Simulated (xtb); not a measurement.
**GaHClF (SMILES [F][GaH][Cl]), step by step**

Aim: a geometry optimisation (GFN2-xTB), then vibrational wavenumbers of GaHClF. 

The calculation is run with xtb 6.7.1.

4 further runs of the same task are left out: 1 that didn't finish, 3 set aside as unsound or not needed.

### 1 The structure to begin with

GaHClF: 4 atoms, total charge 0, spin state singlet. SMILES: `[F][GaH][Cl]`. The shape is that of a PBE0-D4/def2-TZVP optimisation. The run starts from this shape.

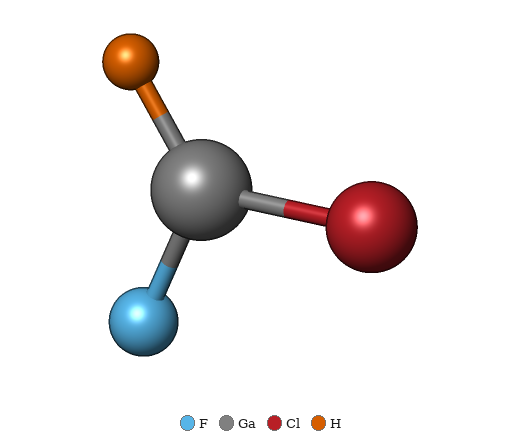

The structure, seen from a chosen angle (fluorine blue, gallium grey, chlorine red, hydrogen orange).

### 2 A structure relaxation at GFN2-xTB (GBSA toluene) (run 1)

The input, input.xyz:

```xyz
4
start
F     -1.68680000     0.04040000     0.26630000
Ga     0.02420000     0.13360000    -0.05900000
Cl     1.06620000    -1.65890000     0.39170000
H      0.65200000     1.42460000    -0.61940000
```

Launch:

```sh
$ xtb input.xyz --gbsa toluene --chrg 0 --opt vtight --cma -P 1 > input.out 2> xtb.err
```

Output:

```text
* xtb version 6.7.1
   ID    Z sym.   atoms
    1    9 F      1
    2   31 Ga     2
    3   17 Cl     3
    4    1 H      4

           -------------------------------------------------
          |                Calculation Setup                |
           -------------------------------------------------

          program call               : xtb input.xyz --gbsa toluene --chrg 0 --opt vtight --cma -P 1
          coordinate file            : input.xyz
          omp threads                :                     1

           -------------------------------------------------
          |                 G F N 2 - x T B                 |
           -------------------------------------------------

      * Hamiltonian:
        H0-scaling (s, p, d)           1.850000    2.230000    2.230000
        zeta-weighting                 0.500000
      * Dispersion:
        s8                             2.700000
        a1                             0.520000
        a2                             5.000000
        s9                             5.000000
      * Repulsion:
        kExp                           1.500000    1.000000
        rExp                           1.000000
      * Coulomb:
        alpha                          2.000000
        third order                    shell-resolved
        anisotropic                    true
        a3                             3.000000
        a5                             4.000000
        cn-shift                       1.200000
        cn-exp                         4.000000
        max-rad                        5.000000

      * Solvation model:               GBSA
        Solvent                        toluene
        Parameter file                 internal GFN2-xTB/GBSA
        Dielectric constant                7.0000E+00
        Reference state                gsolv [1 M gas/solution]
        Free energy shift                  4.5239E-03 Eh       2.8388E+00 kcal/mol
        Temperature                        2.9815E+02 K
        Density                            8.6700E-01 kg/L
        Solvent mass                       9.2140E+01 g/mol
        Interaction kernel             Still
        Born radius scaling (c1)           1.5686E+00
        Born radii integrator          GBOBC
        Born offset                        0.0000E+00 a0       0.0000E+00 AA
        H-bond correction              false
        Ion screening                  false
        Surface tension                    1.0000E-05 Eh       1.5569E+01 dyn/cm
        Grid points                               230 per atom

          ...................................................
          :                      SETUP                      :
          :.................................................:
          :  # basis functions                  25          :
          :  # atomic orbitals                  23          :
          :  # shells                            9          :
          :  # electrons                        18          :
          :  max. iterations                   250          :
          :  Hamiltonian                  GFN2-xTB          :
          :  restarted?                      false          :
          :  GBSA solvation                   true          :
          :  PC potential                    false          :
          :  electronic temp.          300.0000000     K    :
          :  accuracy                    1.0000000          :
          :  -> integral cutoff          0.2500000E+02      :
          :  -> integral neglect         0.1000000E-07      :
          :  -> SCF convergence          0.1000000E-05 Eh   :
          :  -> wf. convergence          0.1000000E-03 e    :
          :  Broyden damping             0.4000000          :
          :  net charge                          0          :
          :  unpaired electrons                  0          :
          ...................................................

 iter      E             dE          RMSdq      gap      omega  full diag
   1    -11.1036004 -0.111036E+02  0.251E+01    5.20       0.0  T
   2    -11.1282332 -0.246328E-01  0.145E+01    4.61       1.0  T
   3    -11.1284360 -0.202813E-03  0.220E+00    4.59       1.0  T
[... 9 lines of this table left out ...]
  13    -11.1284991 -0.129825E-09  0.751E-05    4.61     665.8  T

   *** convergence criteria satisfied after 13 iterations ***

         #    Occupation            Energy/Eh            Energy/eV
      -------------------------------------------------------------
         1        2.0000           -1.0755108             -29.2661
       ...           ...                  ...                  ...
         3        2.0000           -0.5968710             -16.2417
         4        2.0000           -0.5126167             -13.9490
         5        2.0000           -0.5112629             -13.9122
[... 8 lines of this table left out ...]
        14                         -0.0162819              -0.4431
       ...                                ...                  ...
        23                          1.1691254              31.8135
      -------------------------------------------------------------
                  HL-Gap            0.1695676 Eh            4.6142 eV
             Fermi-level           -0.3771328 Eh          -10.2623 eV

[... 12 lines left out ...]
         :: total energy             -11.117295830360 Eh    ::
[... 45 lines left out ...]
          :   energy convergence         0.1000000E-06 Eh   :
          :   grad. convergence          0.2000000E-03 Eh/α :
[... 25 lines left out ...]
 * total energy  :   -11.1172958 Eh     change       -0.3453238E-11 Eh
[... 16 lines left out ...]
 * total energy  :   -11.1187680 Eh     change       -0.1472167E-02 Eh
[... 16 lines left out ...]
 * total energy  :   -11.1192805 Eh     change       -0.5125395E-03 Eh
[... 16 lines left out ...]
 * total energy  :   -11.1193308 Eh     change       -0.5026185E-04 Eh
[... 18 lines left out ...]
 * total energy  :   -11.1193408 Eh     change       -0.1000724E-04 Eh
[... 18 lines left out ...]
 * total energy  :   -11.1193415 Eh     change       -0.7249502E-06 Eh
[... 16 lines left out ...]
 * total energy  :   -11.1193449 Eh     change       -0.3365739E-05 Eh
[... 17 lines left out ...]
 * total energy  :   -11.1193455 Eh     change       -0.6185891E-06 Eh
[... 16 lines left out ...]
 * total energy  :   -11.1193456 Eh     change       -0.7515209E-07 Eh
[... 4 lines left out ...]
   *** GEOMETRY OPTIMIZATION CONVERGED AFTER 9 ITERATIONS ***
[... 2 lines left out ...]
 total energy gain   :        -0.0020498 Eh       -1.2862 kcal/mol
[... 15 lines left out ...]
 final structure:
[... 23 lines left out ...]
          |                Final Singlepoint                |
[... 18 lines left out ...]
          :  -> SCF convergence          0.1000000E-05 Eh   :
          :  -> wf. convergence          0.1000000E-03 e    :
[... 10 lines left out ...]
   *** convergence criteria satisfied after 3 iterations ***

         #    Occupation            Energy/Eh            Energy/eV
      -------------------------------------------------------------
         1        2.0000           -1.0801395             -29.3921
       ...           ...                  ...                  ...
         3        2.0000           -0.5961349             -16.2217
         4        2.0000           -0.5050005             -13.7418
         5        2.0000           -0.5023766             -13.6704
[... 8 lines of this table left out ...]
        14                         -0.0186036              -0.5062
       ...                                ...                  ...
        23                          1.2246617              33.3247
      -------------------------------------------------------------
                  HL-Gap            0.1796548 Eh            4.8887 eV
             Fermi-level           -0.3769969 Eh          -10.2586 eV

 SCC (total)                   0 d,  0 h,  0 min,  0.001 sec
 SCC setup                      ...        0 min,  0.000 sec (  4.475%)
 Dispersion                     ...        0 min,  0.000 sec (  0.449%)
 classical contributions        ...        0 min,  0.000 sec (  0.215%)
 integral evaluation            ...        0 min,  0.000 sec ( 29.808%)
 iterations                     ...        0 min,  0.000 sec ( 21.313%)
 molecular gradient             ...        0 min,  0.000 sec ( 40.575%)
 printout                       ...        0 min,  0.000 sec (  2.819%)

         :::::::::::::::::::::::::::::::::::::::::::::::::::::
         ::                     SUMMARY                     ::
         :::::::::::::::::::::::::::::::::::::::::::::::::::::
         :: total energy             -11.119345590413 Eh    ::
         :: total w/o Gsasa/hb       -11.115730217984 Eh    ::
         :: gradient norm              0.000016893898 Eh/a0 ::
         :: HOMO-LUMO gap              4.888657018331 eV    ::
         ::.................................................::
         :: SCC energy               -11.132016567005 Eh    ::
         :: -> isotropic ES            0.039894587098 Eh    ::
         :: -> anisotropic ES          0.000061580658 Eh    ::
         :: -> anisotropic XC         -0.000817645002 Eh    ::
         :: -> dispersion             -0.001625159036 Eh    ::
         :: -> Gsolv                  -0.007628981774 Eh    ::
         ::    -> Gelec               -0.004013609344 Eh    ::
         ::    -> Gsasa               -0.008139252301 Eh    ::
         ::    -> Ghb                  0.000000000000 Eh    ::
         ::    -> Gshift               0.004523879872 Eh    ::
         :: repulsion energy           0.012670976592 Eh    ::
         :: add. restraining           0.000000000000 Eh    ::
         :: total charge              -0.000000000000 e     ::
         :::::::::::::::::::::::::::::::::::::::::::::::::::::

           -------------------------------------------------
          |                Property Printout                |
           -------------------------------------------------

    * Orbital Energies and Occupations

         #    Occupation            Energy/Eh            Energy/eV
      -------------------------------------------------------------
         1        2.0000           -1.0801395             -29.3921
         2        2.0000           -0.8077959             -21.9812
         3        2.0000           -0.5961349             -16.2217
[... 16 lines of this table left out ...]
        20                          0.0579460               1.5768
       ...                                ...                  ...
        23                          1.2246617              33.3247
      -------------------------------------------------------------
                  HL-Gap            0.1796548 Eh            4.8887 eV
             Fermi-level           -0.3769969 Eh          -10.2586 eV

     #   Z          covCN         q      C6AA      α(0)
     1   9 F        0.692    -0.301    12.345     4.148
     2  31 Ga       2.397     0.193   213.829    32.793
     3  17 Cl       0.793    -0.002    99.136    15.231
     4   1 H        0.912     0.110     1.701     2.040

 Mol. C6AA /au·bohr⁶  :        829.770737
 Mol. C8AA /au·bohr⁸  :      55029.436283
 Mol. α(0) /au        :         54.212549

Wiberg/Mayer (AO) data.
largest (>0.10) Wiberg bond orders for each atom

 ---------------------------------------------------------------------------
     #   Z sym  total        # sym  WBO       # sym  WBO       # sym  WBO
 ---------------------------------------------------------------------------
     1   9 F    1.228 --     2 Ga   1.104
     2  31 Ga   3.245 --     3 Cl   1.395     1 F    1.104     4 H    0.745
     3  17 Cl   1.625 --     2 Ga   1.395     4 H    0.174
     4   1 H    0.988 --     2 Ga   0.745     3 Cl   0.174
 ---------------------------------------------------------------------------

Topologies differ in total number of bonds
Writing topology from bond orders to xtbtopo.mol

molecular dipole:
                 x           y           z       tot (Debye)
 q only:        0.495      -1.028      -0.000
   full:        0.589      -1.038      -0.000       3.035
molecular quadrupole (traceless):
                xx          xy          yy          xz          yz          zz
 q only:        0.434       4.857      -3.403       0.000       0.000       2.969
  q+dip:        1.480       4.968      -4.475       0.000      -0.000       2.995
   full:       -1.152       4.128      -5.638       0.000      -0.000       6.791

           -------------------------------------------------
          |                Geometry Summary                 |
           -------------------------------------------------

      molecular mass/u    :      125.1823476
   center of mass at/Å    :       -1.8321491       0.1833162      -0.0000183
  moments of inertia/u·Å² :        0.3163851E+02   0.1484458E+03   0.1800843E+03
rotational constants/cm⁻¹ :        0.5328200E+00   0.1135608E+00   0.9360966E-01

 * 3 selected distances

     #   Z          #   Z                                           value/Å
     1   9 F        2  31 Ga                                      1.7715600
     2  31 Ga       3  17 Cl                                      2.0729256 (max)
     2  31 Ga       4   1 H                                       1.5229495 (min)

 * 3 distinct bonds (by element types)

   Z      Z             #   av. dist./Å        max./Å        min./Å
   1 H   31 Ga          1     1.5229495     1.5229495     1.5229495
   9 F   31 Ga          1     1.7715600     1.7715600     1.7715600
  17 Cl  31 Ga          1     2.0729256     2.0729256     2.0729256

optimized geometry written to: xtbopt.xyz

           -------------------------------------------------
          | TOTAL ENERGY              -11.119345590413 Eh   |
          | GRADIENT NORM               0.000016893898 Eh/α |
          | HOMO-LUMO GAP               4.888657018331 eV   |
           -------------------------------------------------

------------------------------------------------------------------------
------------------------------------------------------------------------
 total:
 * wall-time:     0 d,  0 h,  0 min,  0.024 sec
 *  cpu-time:     0 d,  0 h,  0 min,  0.024 sec
 * ratio c/w:     1.000 speedup
 SCF:
 * wall-time:     0 d,  0 h,  0 min,  0.002 sec
 *  cpu-time:     0 d,  0 h,  0 min,  0.002 sec
 * ratio c/w:     1.000 speedup
 ANC optimizer:
 * wall-time:     0 d,  0 h,  0 min,  0.015 sec
 *  cpu-time:     0 d,  0 h,  0 min,  0.015 sec
 * ratio c/w:     0.999 speedup
```

Standard error:

```text
normal termination of xtb
```

It also wrote xtbopt.xyz:

```text
4
 energy: -11.119345590413 gnorm: 0.000016893898 xtb: 6.7.1
F           -1.62332710906614        1.99775947744398       -0.00000678523221
Ga          -1.31402512485760        0.25340957525479       -0.00003938356229
Cl          -3.02067074833179       -0.92318735965068        0.00001589745877
H            0.19587650987801        0.05448261389147        0.00001705389045
```

Run time: 0.046 s. Hardware: 1 thread of Intel Xeon 6975P-C (Granite Rapids), shared host.

The path in brief:

```csv
step,energy from the first frame kept (eV)
0,0.0000
1,-0.0401
2,-0.0540
3,-0.0554
4,-0.0556
5,-0.0557
6,-0.0558
7,-0.0558
8,-0.0558
```

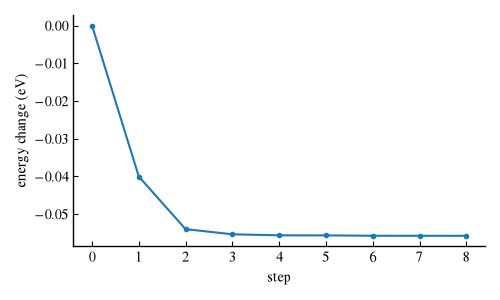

Energy along the run.

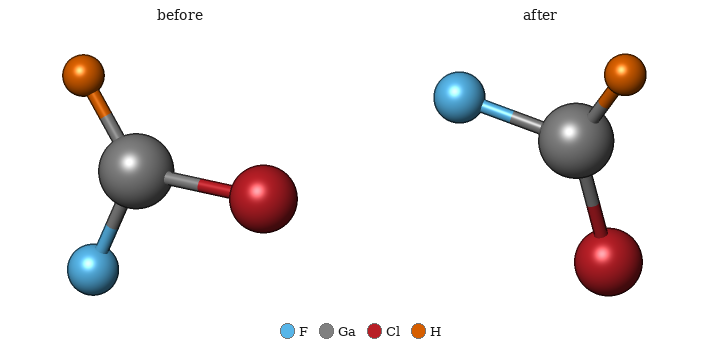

Before and after, at one scale.

After the run. Bond lengths: F1–Ga2 1.772 Å, Ga2–Cl3 2.073 Å, Ga2–H4 1.523 Å. Angles: F1–Ga2–Cl3 114.5°, F1–Ga2–H4 107.6°, Cl3–Ga2–H4 137.9°.

[end of part 1 of 2]
